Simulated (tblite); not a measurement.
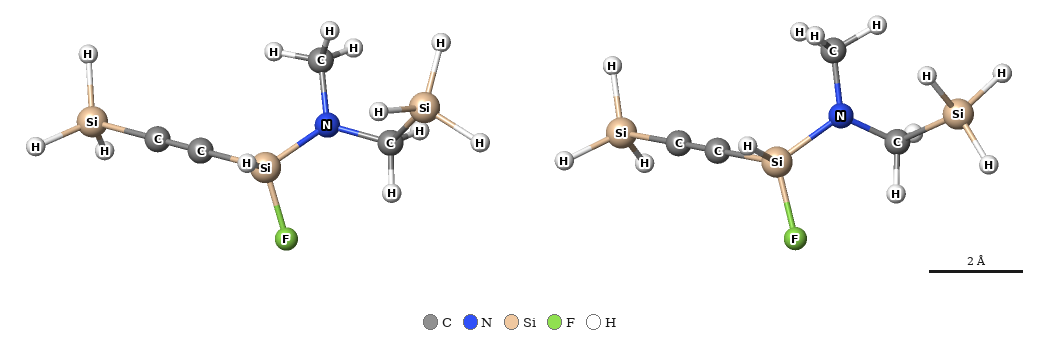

Two geometries of C4H12FNSi3, drawn at one scale. One is the start of a relaxation, the other its converged end. A ball-and-stick model, seen at a tilt.

These are results of GFN2-xTB geometry optimisation, gas phase (tblite), not measurements. 

**Which of the two is the end point?**

The left one is the relaxed one. The atom that moves furthest after the best rigid fit is an H atom (1.57 Å). Largest moves by element: H 1.57 Å, C 0.81 Å, Si 0.71 Å, N 0.51 Å, F 0.44 Å. Some distances before and after: F–Si 1.701 → 1.614 Å, C–N 1.390 → 1.451 Å, C–H 1.128 → 1.091 Å, C–Si 1.880 → 1.914 Å. Bond angles that change, for instance: N–C–H 116.9° → 107.9°, N–Si–H 110.3° → 119.2°, N–C–Si 108.5° → 115.8°. Among other motions, groups turn about C–Si by about 35°. After 215 geometry steps the energy has fallen by 60.3 kJ/mol. Cost: 4 s on 1 thread of Arm Neoverse N1 (shared host).
